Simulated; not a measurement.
Geometry relaxation of Be62YC32 (part 1 of 3)

- system: Be62YC32 (defect cell, 95 atoms in the cell)
- method: DFT, PBEsol, PAW, plane waves

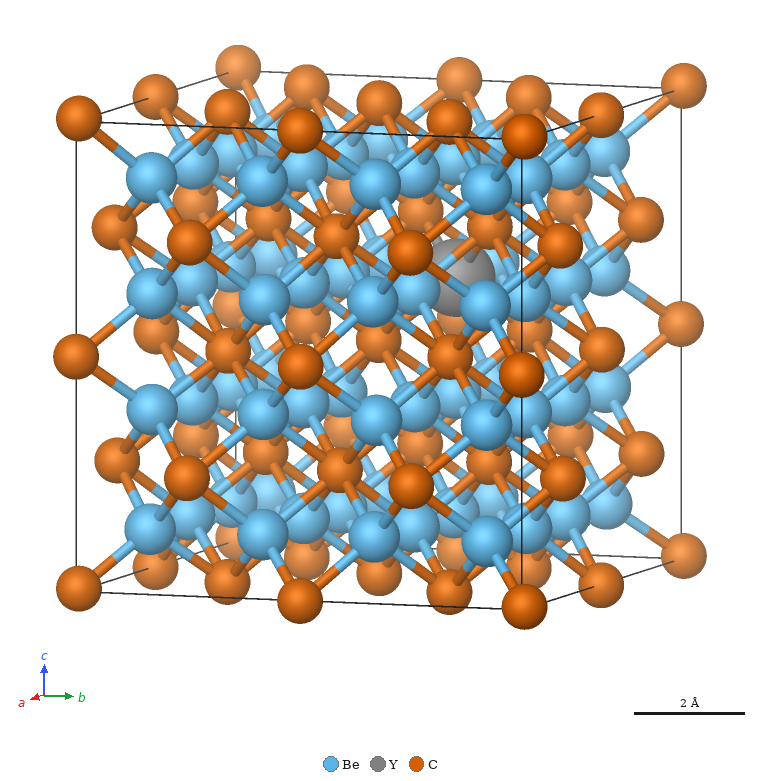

The structure as given in the input (ball-and-stick view of the cell of the calculation, seen slightly off an axis).

The input
```yaml
crystal:
  lattice:
    - [8.621276, 0.000000, 0.000000]
    - [0.000000, 8.621276, 0.000000]
    - [0.000000, 0.000000, 8.621276]
  atoms:
    - { symbol: Be, position: [0.373003, 0.125248, 0.127354] }
    - { symbol: Be, position: [0.375509, 0.122708, 0.628031] }
    - { symbol: Be, position: [0.376771, 0.624999, 0.124706] }
    - { symbol: Be, position: [0.872409, 0.120263, 0.123559] }
    - { symbol: Be, position: [0.875995, 0.125837, 0.625478] }
    - { symbol: Be, position: [0.878886, 0.625391, 0.127370] }
    - { symbol: Be, position: [0.873829, 0.620384, 0.626916] }
    - { symbol: Be, position: [0.123947, 0.377333, 0.123974], spin: 0.048 }
    - { symbol: Be, position: [0.127206, 0.376670, 0.623514], spin: 0.048 }
    - { symbol: Be, position: [0.122056, 0.876484, 0.125365] }
    - { symbol: Be, position: [0.128973, 0.874226, 0.622101] }
    - { symbol: Be, position: [0.621960, 0.376177, 0.129205] }
    - { symbol: Be, position: [0.622154, 0.376073, 0.630250] }
    - { symbol: Be, position: [0.624120, 0.876030, 0.127785] }
    - { symbol: Be, position: [0.625806, 0.873329, 0.621206] }
    - { symbol: Be, position: [0.124299, 0.124689, 0.371774], spin: 0.048 }
    - { symbol: Be, position: [0.120087, 0.126277, 0.873761] }
    - { symbol: Be, position: [0.127754, 0.623217, 0.373799], spin: 0.048 }
    - { symbol: Be, position: [0.124851, 0.621847, 0.878215] }
    - { symbol: Be, position: [0.625598, 0.127294, 0.372452] }
    - { symbol: Be, position: [0.622039, 0.127487, 0.873926] }
    - { symbol: Be, position: [0.627289, 0.626263, 0.377428] }
    - { symbol: Be, position: [0.626082, 0.625254, 0.874584] }
    - { symbol: Be, position: [0.126912, 0.122935, 0.119410] }
    - { symbol: Be, position: [0.123908, 0.125328, 0.626667] }
    - { symbol: Be, position: [0.122429, 0.621090, 0.128811] }
    - { symbol: Be, position: [0.123071, 0.623754, 0.630926], spin: 0.048 }
    - { symbol: Be, position: [0.623571, 0.119563, 0.126978] }
    - { symbol: Be, position: [0.621057, 0.125014, 0.625147] }
    - { symbol: Be, position: [0.625084, 0.624182, 0.121229] }
    - { symbol: Be, position: [0.625233, 0.625529, 0.625450], spin: 0.048 }
    - { symbol: Be, position: [0.374560, 0.372183, 0.371412], spin: 0.048 }
    - { symbol: Be, position: [0.375714, 0.376202, 0.876603] }
    - { symbol: Be, position: [0.373337, 0.872677, 0.372311] }
    - { symbol: Be, position: [0.378443, 0.874255, 0.874502] }
    - { symbol: Be, position: [0.876256, 0.375513, 0.377960], spin: 0.048 }
    - { symbol: Be, position: [0.877602, 0.373567, 0.874212] }
    - { symbol: Be, position: [0.873850, 0.875507, 0.374287] }
    - { symbol: Be, position: [0.872656, 0.874960, 0.875697] }
    - { symbol: Be, position: [0.374409, 0.372057, 0.124715] }
    - { symbol: Be, position: [0.370968, 0.376760, 0.624257], spin: 0.048 }
    - { symbol: Be, position: [0.376348, 0.873740, 0.129111] }
    - { symbol: Be, position: [0.369481, 0.874768, 0.627696], spin: 0.048 }
    - { symbol: Be, position: [0.880683, 0.376219, 0.122908] }
    - { symbol: Be, position: [0.873147, 0.377194, 0.621849] }
    - { symbol: Be, position: [0.877210, 0.878409, 0.127256] }
    - { symbol: Be, position: [0.871581, 0.871533, 0.627966] }
    - { symbol: Be, position: [0.374654, 0.126532, 0.375282] }
    - { symbol: Be, position: [0.377031, 0.126695, 0.873491] }
    - { symbol: Be, position: [0.373401, 0.627250, 0.378334], spin: 0.048 }
    - { symbol: Be, position: [0.375653, 0.626587, 0.875506], spin: 0.048 }
    - { symbol: Be, position: [0.875609, 0.125793, 0.378589] }
    - { symbol: Be, position: [0.874618, 0.124145, 0.871131] }
    - { symbol: Be, position: [0.873767, 0.628665, 0.374782] }
    - { symbol: Be, position: [0.874058, 0.626056, 0.876899] }
    - { symbol: Be, position: [0.126820, 0.374818, 0.879760] }
    - { symbol: Be, position: [0.126358, 0.875223, 0.373928] }
    - { symbol: Be, position: [0.125848, 0.872692, 0.875661] }
    - { symbol: Be, position: [0.626209, 0.376926, 0.376022] }
    - { symbol: Be, position: [0.620804, 0.371502, 0.877607] }
    - { symbol: Be, position: [0.623256, 0.875189, 0.373814] }
    - { symbol: Be, position: [0.623880, 0.876283, 0.872056] }
    - { symbol: Y, position: [0.375671, 0.629851, 0.624409], spin: 0.048 }
    - { symbol: C, position: [0.000028, 0.006069, 0.006439] }
    - { symbol: C, position: [0.998322, 0.999029, 0.499305] }
    - { symbol: C, position: [0.000536, 0.502511, 0.999537] }
    - { symbol: C, position: [0.999364, 0.503342, 0.497551], spin: 0.048 }
    - { symbol: C, position: [0.501700, 0.999847, 0.998105] }
    - { symbol: C, position: [0.500722, 0.001215, 0.499234] }
    - { symbol: C, position: [0.501971, 0.502049, 0.004456] }
    - { symbol: C, position: [0.501160, 0.500393, 0.500195], spin: 0.048 }
    - { symbol: C, position: [0.249290, 0.249031, 0.001239] }
    - { symbol: C, position: [0.247455, 0.251309, 0.502867], spin: 0.048 }
    - { symbol: C, position: [0.254673, 0.748981, 0.998683] }
    - { symbol: C, position: [0.247351, 0.748350, 0.504418], spin: 0.048 }
    - { symbol: C, position: [0.749933, 0.249945, 0.003006] }
    - { symbol: C, position: [0.751323, 0.251998, 0.494933] }
    - { symbol: C, position: [0.750573, 0.748274, 0.001006] }
    - { symbol: C, position: [0.749129, 0.749692, 0.501017] }
    - { symbol: C, position: [0.250645, 0.000605, 0.250493] }
    - { symbol: C, position: [0.253405, 0.000336, 0.748592] }
    - { symbol: C, position: [0.249215, 0.503270, 0.252733], spin: 0.048 }
    - { symbol: C, position: [0.248767, 0.504466, 0.747908], spin: 0.048 }
    - { symbol: C, position: [0.749087, 0.002306, 0.251831] }
    - { symbol: C, position: [0.752752, 0.997678, 0.747487] }
    - { symbol: C, position: [0.750354, 0.502322, 0.250434] }
    - { symbol: C, position: [0.754232, 0.496256, 0.748471] }
    - { symbol: C, position: [0.997029, 0.247390, 0.250288], spin: 0.048 }
    - { symbol: C, position: [0.998599, 0.254030, 0.752017] }
    - { symbol: C, position: [0.996960, 0.750778, 0.252931] }
    - { symbol: C, position: [0.999879, 0.749608, 0.749479] }
    - { symbol: C, position: [0.501210, 0.246738, 0.252247] }
    - { symbol: C, position: [0.496154, 0.251346, 0.748703] }
    - { symbol: C, position: [0.501315, 0.748225, 0.250416] }
    - { symbol: C, position: [0.500622, 0.749562, 0.750689], spin: 0.048 }
  symmetry: { detect: false }
kpoints:
  mp_grid: { grid: [1, 1, 1], shift: [0.25, 0.25, 0.25] }
hamiltonian:
  xc: pbesol
magnetization:
  spin_polarized: true
scf:
  occupations: { method: fermi_dirac, width: 0.01 }
relax:
  f_tol: 0.03
  max_steps: 80
  escape_saddle: false
  adjacent_minimum: "off"
output:
  forces: true
  eigenvalues: true
  populations: true
```

Hardware: 8 threads of AMD EPYC, 14 GiB of memory available, shared host.

Launched with:
```bash
dft run in.yaml --threads 8 --pin off --max-ram 13300MiB --runs-dir r --events-out ev --progress --plain
```

Output
```
Pseudopotentials: kind: paw
Functional definition: PBEsol
  exchange = pbesol_x
  correlation = pbesol_c
Crystal: 95 atoms, lattice volume = 640.788 Å³
Basis set: ecut = 420 eV, 12533 PW (Γ), exchange–correlation on 120×120×120 points (8 copies of the dense FFT grid, shifted against one another)
Bands: 228, of which v1, the nominal top of the filled ones, is band 132 counted from 1 (131 counted from 0)
Symmetry: 1 space group operations
k-points: 1
Non-local potential: Be, projectors of the file, l = 0: 2, l = 1: 2, l = 2: 1
Non-local potential: Y, projectors of the file, l = 0: 3, l = 1: 2, l = 2: 2, l = 3: 1
Non-local potential: C, projectors of the file, l = 0: 2, l = 1: 2, l = 2: 1
PAW form: soft (Blöchl's): semilocal exchange-correlation on the pseudo side does not see the compensation charge
PAW frozen core: Be, regenerated for the run's functional, and the local potential with it (the file was generated under x = pbe(κ = 0.804, μ = 0.2195149727645171), c = pbe(β = 0.06672455060314922))
PAW frozen core: Y, regenerated for the run's functional, and the local potential with it (the file was generated under x = pbe(κ = 0.804, μ = 0.2195149727645171), c = pbe(β = 0.06672455060314922))
PAW frozen core: C, regenerated for the run's functional, and the local potential with it (the file was generated under x = pbe(κ = 0.804, μ = 0.2195149727645171), c = pbe(β = 0.06672455060314922))
PAW one-centre angular grid: Be, 110 points (default); XC on 64 Gauss nodes
PAW one-centre angular grid: Y, 590 points (default); XC on 64 Gauss nodes
PAW one-centre angular grid: C, 110 points (default); XC on 64 Gauss nodes
Initial density: superposition of atomic densities (chi_scale 0.1, normalization cell, long waves kept (reshape's long-wave potential 0.26 eV rms))
Starting moments: Σ|m| = 1.008 μB on 21 of 95 sites
Initial wavefunctions: pseudopotential atomic-orbital guess
Functional: x = pbesol(κ = 0.804, μ = 0.12345679012345678), c = pbesol(β = 0.046)
SCF iter   1: F=—  HF=-17332.201249 eV  |F-HF|=—  |Δ(HF+E_count)|=         —  Δρ=5.20e-2 (↑5.20e-2 ↓5.19e-2)  dr2=1.23e2  dr2_m=5.96e-2  M=0.927 μB ∫|m|=0.936 μB  β_m=0.30  ethr=3.10e-3  ⟨swp⟩=7.0  Hψ=2603  notcnv=0  defer=116
preconditioner: auto → Kerker (q_TF=auto, 2.352 Å⁻¹)  [metal: Δε(μ)=0.017 eV  Ē_g=13.244 eV  σ=0.010 eV  W_gap=0.40  n_scr=146 (ndim 8)  ℏωp=23.4 eV  f_vac=0.000  D(μ)=45.66/eV (n_scr^D=484)]
spin=Collinear: Kerker preconditioning applied to the charge; magnetization (m = ρ↑ − ρ↓) channel mixes plain (no charge-response kernel on spin).
SCF iter   2: F=—  HF=-17314.240495 eV  |F-HF|=—  |Δ(HF+E_count)|=    1.80e1  Δρ=3.41e-2 (↑3.41e-2 ↓3.40e-2)  dr2=6.17e1  dr2_m=2.33e-2  M=0.866 μB ∫|m|=0.879 μB  β_m=0.30  ethr=3.10e-3  ⟨swp⟩=2.0  Hψ=728  notcnv=0  defer=182
preconditioner: auto → Resta (q_TF=auto, 2.352 Å⁻¹)  ε∞=4.2  [insulator: Δε(μ)=0.045 eV  Ē_g=13.053 eV  σ=0.010 eV  W_gap=0.80  n_scr=146 (ndim 8)  ℏωp=23.4 eV  f_vac=0.000  D(μ)=24.23/eV (n_scr^D=178)  ε∞_Penn≈4.2]
spin=Collinear: Resta preconditioning applied to the charge; magnetization (m = ρ↑ − ρ↓) channel mixes plain (no charge-response kernel on spin).
SCF iter   3: F=—  HF=-17298.494277 eV  |F-HF|=—  |Δ(HF+E_count)|=    1.57e1  Δρ=1.41e-2 (↑1.15e-2 ↓1.41e-2)  dr2=7.50e0  dr2_m=5.70e-2  M=0.974 μB ∫|m|=0.995 μB  β_m=0.30  ethr=3.10e-3  ⟨swp⟩=3.0  Hψ=558  notcnv=0  defer=182
SCF iter   4: F=—  HF=-17297.734303 eV  |F-HF|=—  |Δ(HF+E_count)|=   7.60e-1  Δρ=9.11e-3 (↑8.48e-3 ↓9.11e-3)  dr2=1.75e0  dr2_m=2.01e-2  M=0.963 μB ∫|m|=0.977 μB  β_m=0.30  ethr=2.85e-3  ⟨swp⟩=1.0  Hψ=526  notcnv=0  defer=182
SCF iter   5: F=—  HF=-17297.444420 eV  |F-HF|=—  |Δ(HF+E_count)|=   2.90e-1  Δρ=4.76e-3 (↑3.89e-3 ↓4.76e-3)  dr2=4.87e-1  dr2_m=1.52e-2  M=0.984 μB ∫|m|=1.006 μB  β_m=0.30  ethr=6.64e-4  ⟨swp⟩=4.0  Hψ=538  notcnv=0  defer=182
SCF iter   6: F=—  HF=-17297.380101 eV  |F-HF|=—  |Δ(HF+E_count)|=   6.43e-2  Δρ=2.53e-3 (↑1.37e-3 ↓2.53e-3)  dr2=1.32e-1  dr2_m=9.84e-3  M=0.993 μB ∫|m|=1.014 μB  β_m=0.30  ethr=1.85e-4  ⟨swp⟩=2.0  Hψ=542  notcnv=0  defer=182
Mixer restart at iter 6: flushing history
spin-set hold released at iteration 6 (site moments contracting): the magnetisation degrees of freedom join the quasi-Newton model from the next iteration; the mixer history was flushed
SCF iter   7: F=—  HF=-17297.370446 eV  |F-HF|=—  |Δ(HF+E_count)|=   9.65e-3  Δρ=1.34e-3 (↑9.66e-4 ↓1.34e-3)  dr2=2.51e-2  dr2_m=4.45e-3  M=0.998 μB ∫|m|=1.026 μB  β_m=0.35  ethr=5.03e-5  ⟨swp⟩=2.0  Hψ=391  notcnv=0  defer=182
SCF iter   8: F=—  HF=-17297.370744 eV  |F-HF|=—  |Δ(HF+E_count)|=   2.98e-4  Δρ=8.59e-4 (↑6.92e-4 ↓8.59e-4)  dr2=7.37e-3  dr2_m=2.08e-3  M=0.999 μB ∫|m|=1.034 μB  β_m=0.57  ethr=9.54e-6  ⟨swp⟩=2.0  Hψ=333  notcnv=0  defer=182
SCF iter   9: F=—  HF=-17297.372789 eV  |F-HF|=—  |Δ(HF+E_count)|=   2.05e-3  Δρ=3.22e-4 (↑2.12e-4 ↓3.22e-4)  dr2=1.02e-3  dr2_m=2.56e-4  M=1.000 μB ∫|m|=1.054 μB  β_m=0.68  ethr=2.80e-6  ⟨swp⟩=2.0  Hψ=488  notcnv=0  defer=182
SCF iter  10: F=—  HF=-17297.373095 eV  |F-HF|=—  |Δ(HF+E_count)|=   3.05e-4  Δρ=1.97e-4 (↑5.01e-5 ↓1.97e-4)  dr2=5.19e-4  dr2_m=5.50e-5  M=1.000 μB ∫|m|=1.064 μB  β_m=0.57  ethr=3.87e-7  ⟨swp⟩=2.0  Hψ=655  notcnv=0  defer=182
SCF iter  11: F=—  HF=-17297.373060 eV  |F-HF|=—  |Δ(HF+E_count)|=   3.48e-5  Δρ=5.47e-5 (↑2.82e-5 ↓5.47e-5)  dr2=2.98e-5  dr2_m=5.55e-6  M=1.000 μB ∫|m|=1.065 μB  β_m=0.66  ethr=1.97e-7  ⟨swp⟩=2.0  Hψ=472  notcnv=0  defer=182
SCF iter  12: F=—  HF=-17297.373061 eV  |F-HF|=—  |Δ(HF+E_count)|=   8.62e-7  Δρ=2.18e-5 (↑7.18e-6 ↓2.18e-5)  dr2=4.38e-6  dr2_m=9.01e-7  M=1.000 μB ∫|m|=1.066 μB  β_m=0.72  ethr=8.56e-9  ⟨swp⟩=14.0  Hψ=3000  notcnv=0
SCF iter  13: F=-17297.373061 eV  HF=-17297.373061 eV  |F-HF|=1.02e-7  |Δ(HF+E_count)|=   9.70e-8  Δρ=3.42e-6 (↑2.71e-6 ↓3.42e-6)  dr2=1.77e-7  dr2_m=3.28e-8  M=1.000 μB ∫|m|=1.066 μB  ethr=1.67e-9  ⟨swp⟩=2.5  Hψ=732  notcnv=0
SCF 1 converged in 13 iterations: F = -17297.373061 eV  dr2 = 1.77e-7
  greatest PAW one-centre occupation: 0.995 electrons in one spin orbital (limit 2), on the Y atom at site 62 (counted from 0), in its partial waves of l = 0
relax step   1: F+E_penalty+E_count = -17297.37306064 eV  Δ(F+E_penalty+E_count) = +0.000e0 eV  max|allowed force component| = 6.427e0 eV/Å  Δτ_max = 0.0000 Å  (13 SCF iters, dr2 threshold 2.25e-5 eV, accepted)
Initial density: handed on by an earlier stage of this run
Starting moments: Σ|m| = 1.008 μB on 21 of 95 sites; this step starts from the density that it was given
Initial wavefunctions: those handed on with the density
iter 1 solved again at ethr=1.34e-3 eV; its pass at ethr=3.10e-3 eV (dr2=3.52e0 eV) is discarded
SCF iter   1: F=—  HF=-17305.305789 eV  |F-HF|=—  |Δ(HF+E_count)|=         —  Δρ=7.95e-3 (↑7.34e-3 ↓7.95e-3)  dr2=3.53e0  dr2_m=8.16e-3  M=0.991 μB ∫|m|=1.061 μB  β_m=0.30  ethr=1.34e-3  ⟨swp⟩=1.0  Hψ=1810  notcnv=0  defer=170
preconditioner: auto → Resta (q_TF=auto, 2.352 Å⁻¹)  ε∞=4.3  [insulator: Δε(μ)=0.033 eV  Ē_g=13.125 eV  σ=0.010 eV  W_gap=0.68  n_scr=146 (ndim 8)  ℏωp=23.7 eV  f_vac=0.000  D(μ)=27.46/eV (n_scr^D=250)  ε∞_Penn≈4.3]
spin=Collinear: Resta preconditioning applied to the charge; magnetization (m = ρ↑ − ρ↓) channel mixes plain (no charge-response kernel on spin).
SCF iter   2: F=—  HF=-17304.686050 eV  |F-HF|=—  |Δ(HF+E_count)|=   6.20e-1  Δρ=4.69e-3 (↑4.39e-3 ↓4.69e-3)  dr2=1.05e0  dr2_m=3.47e-3  M=0.993 μB ∫|m|=1.063 μB  β_m=0.48  ethr=1.34e-3  ⟨swp⟩=2.0  Hψ=334  notcnv=0  defer=170
SCF iter   3: F=—  HF=-17304.420029 eV  |F-HF|=—  |Δ(HF+E_count)|=   2.66e-1  Δρ=9.52e-4 (↑9.22e-4 ↓9.52e-4)  dr2=1.86e-2  dr2_m=3.71e-4  M=0.991 μB ∫|m|=1.064 μB  β_m=0.64  ethr=4.00e-4  ⟨swp⟩=3.0  Hψ=486  notcnv=0  defer=176
SCF iter   4: F=—  HF=-17304.415409 eV  |F-HF|=—  |Δ(HF+E_count)|=   4.62e-3  Δρ=2.94e-4 (↑2.88e-4 ↓2.94e-4)  dr2=1.93e-3  dr2_m=4.45e-5  M=0.989 μB ∫|m|=1.065 μB  β_m=0.63  ethr=7.09e-6  ⟨swp⟩=2.0  Hψ=800  notcnv=0  defer=182
relax step   2: F+E_penalty+E_count = -17304.41513906 eV  Δ(F+E_penalty+E_count) = -7.042e0 eV  max|allowed force component| = 2.481e0 eV/Å  Δτ_max = 0.1659 Å  (7 SCF iters, dr2 threshold 1.00e-4 eV, accepted)
preconditioner: auto → Resta (q_TF=auto, 2.352 Å⁻¹)  ε∞=4.3  [insulator: Δε(μ)=0.043 eV  Ē_g=13.138 eV  σ=0.010 eV  W_gap=0.79  n_scr=146 (ndim 8)  ℏωp=23.7 eV  f_vac=0.000  D(μ)=20.70/eV (n_scr^D=170)  ε∞_Penn≈4.3]
spin=Collinear: Resta preconditioning applied to the charge; magnetization (m = ρ↑ − ρ↓) channel mixes plain (no charge-response kernel on spin).
relax step   3: F+E_penalty+E_count = -17306.06579817 eV  Δ(F+E_penalty+E_count) = -1.651e0 eV  max|allowed force component| = 8.208e-1 eV/Å  Δτ_max = 0.2000 Å  (6 SCF iters, dr2 threshold 1.00e-4 eV, accepted)
preconditioner: auto → Resta (q_TF=auto, 2.352 Å⁻¹)  ε∞=4.3  [insulator: Δε(μ)=0.068 eV  Ē_g=13.123 eV  σ=0.010 eV  W_gap=0.94  n_scr=146 (ndim 8)  ℏωp=23.7 eV  f_vac=0.000  D(μ)=6.34/eV (n_scr^D=26)  ε∞_Penn≈4.3]
spin=Collinear: Resta preconditioning applied to the charge; magnetization (m = ρ↑ − ρ↓) channel mixes plain (no charge-response kernel on spin).
relax step   4: F+E_penalty+E_count = -17306.21458444 eV  Δ(F+E_penalty+E_count) = -1.488e-1 eV  max|allowed force component| = 3.126e-1 eV/Å  Δτ_max = 0.1247 Å  (6 SCF iters, dr2 threshold 7.38e-5 eV, accepted)
preconditioner: auto → Resta (q_TF=auto, 2.352 Å⁻¹)  ε∞=4.3  [insulator: Δε(μ)=0.056 eV  Ē_g=13.128 eV  σ=0.010 eV  W_gap=0.88  n_scr=146 (ndim 8)  ℏωp=23.7 eV  f_vac=0.000  D(μ)=12.87/eV (n_scr^D=80)  ε∞_Penn≈4.3]
spin=Collinear: Resta preconditioning applied to the charge; magnetization (m = ρ↑ − ρ↓) channel mixes plain (no charge-response kernel on spin).
relax step   5: F+E_penalty+E_count = -17306.45214871 eV  Δ(F+E_penalty+E_count) = -2.376e-1 eV  max|allowed force component| = 9.808e-2 eV/Å  Δτ_max = 0.0815 Å  (6 SCF iters, dr2 threshold 1.07e-5 eV, accepted)
preconditioner: auto → Resta (q_TF=auto, 2.352 Å⁻¹)  ε∞=4.3  [insulator: Δε(μ)=0.061 eV  Ē_g=13.130 eV  σ=0.010 eV  W_gap=0.91  n_scr=146 (ndim 8)  ℏωp=23.7 eV  f_vac=0.000  D(μ)=10.53/eV (n_scr^D=56)  ε∞_Penn≈4.3]
spin=Collinear: Resta preconditioning applied to the charge; magnetization (m = ρ↑ − ρ↓) channel mixes plain (no charge-response kernel on spin).
relax step   6: F+E_penalty+E_count = -17306.45661675 eV  Δ(F+E_penalty+E_count) = -4.468e-3 eV  max|allowed force component| = 7.468e-2 eV/Å  Δτ_max = 0.0365 Å  (7 SCF iters, dr2 threshold 9.47e-7 eV, accepted)
preconditioner: auto → Resta (q_TF=auto, 2.352 Å⁻¹)  ε∞=4.3  [insulator: Δε(μ)=0.067 eV  Ē_g=13.134 eV  σ=0.010 eV  W_gap=0.93  n_scr=146 (ndim 8)  ℏωp=23.7 eV  f_vac=0.000  D(μ)=8.90/eV (n_scr^D=32)  ε∞_Penn≈4.3]
spin=Collinear: Resta preconditioning applied to the charge; magnetization (m = ρ↑ − ρ↓) channel mixes plain (no charge-response kernel on spin).
```

The PBEsol relaxation behind this (95 atoms in its input) took 57 s (wall time) on 8 threads of AMD EPYC 9R45. The machine was shared, and the program was a development build.
